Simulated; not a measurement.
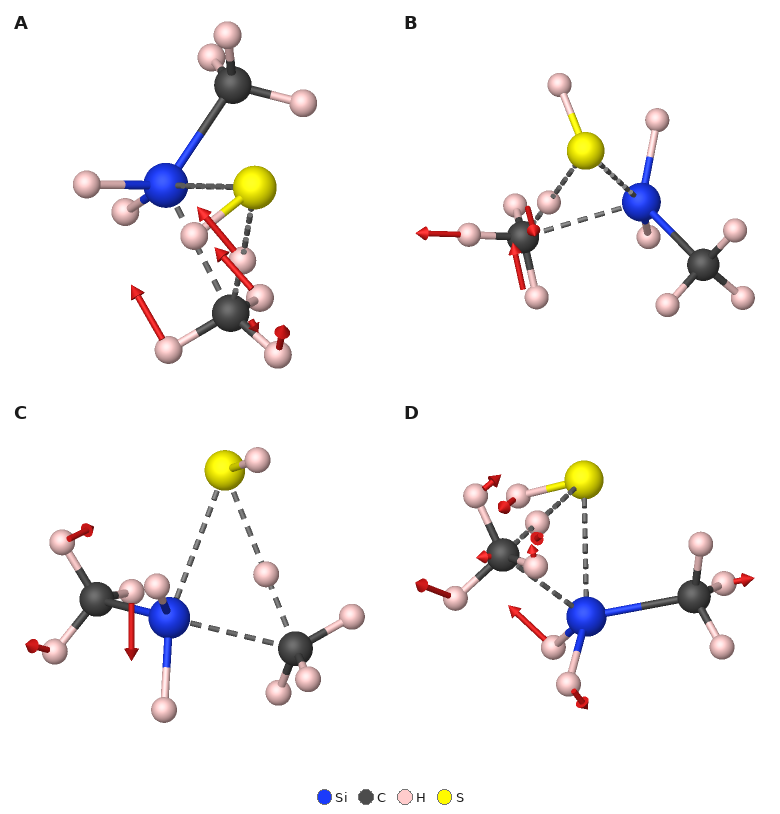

4 normal modes of one molecule or complex, as arrows. Broken sticks mark bonds that form or break. Harmonic vibrations computed with RKS PBE0-D4/def2-TZVP at a stationary point of the same level. It is a saddle point of order 1.

**Match the panels to the wavenumbers 124 cm⁻¹, 587 cm⁻¹, 1203 cm⁻¹, 3138 cm⁻¹.**

A: 1203 cm⁻¹
B: 3138 cm⁻¹
C: 124 cm⁻¹
D: 587 cm⁻¹

Timing: the PBE0-D4/def2-TZVP vibrational analysis behind this (14 atoms in its input) took 91 s of wall time on 8 threads of Arm Neoverse V2. The host was shared, so the time is rough. The program was a development build.
